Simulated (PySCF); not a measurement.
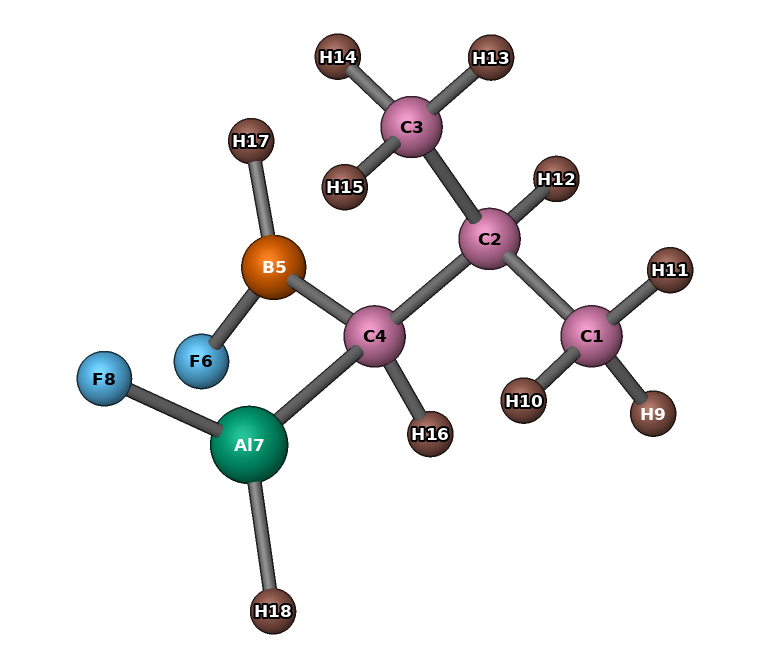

The questions are on ESP-fitted charges. Computed geometry: GFN2-xTB optimisation. No frequency run is at hand to confirm it as a minimum. Level of theory: PBE0/pcSseg-1, gas phase (PySCF 2.14.0).

List the ESP-fitted charges.

```json
{"atom": "C1", "value (e)": "−0.64"}
{"atom": "C2", "value (e)": "0.62"}
{"atom": "C3", "value (e)": "−0.68"}
{"atom": "C4", "value (e)": "−0.74"}
{"atom": "B5", "value (e)": "0.59"}
{"atom": "F6", "value (e)": "−0.30"}
{"atom": "Al7", "value (e)": "1.11"}
{"atom": "F8", "value (e)": "−0.49"}
{"atom": "H9", "value (e)": "0.15"}
{"atom": "H10", "value (e)": "0.13"}
{"atom": "H11", "value (e)": "0.17"}
{"atom": "H12", "value (e)": "−0.04"}
{"atom": "H13", "value (e)": "0.17"}
{"atom": "H14", "value (e)": "0.15"}
{"atom": "H15", "value (e)": "0.17"}
{"atom": "H16", "value (e)": "0.12"}
{"atom": "H17", "value (e)": "−0.17"}
{"atom": "H18", "value (e)": "−0.32"}
```

The geometry is semi-empirical. Around Al, B such bond lengths and angles can be off by a tenth of an ångström or more and by several degrees, and values that hang on the shape move with them.

Cost: the PBE0/pcSseg-1 NMR shielding run behind this (18 atoms in its input) took 62 s (wall time) on one thread of Arm Neoverse N1, with a peak memory of 0.85 GiB. The host was shared with other jobs.
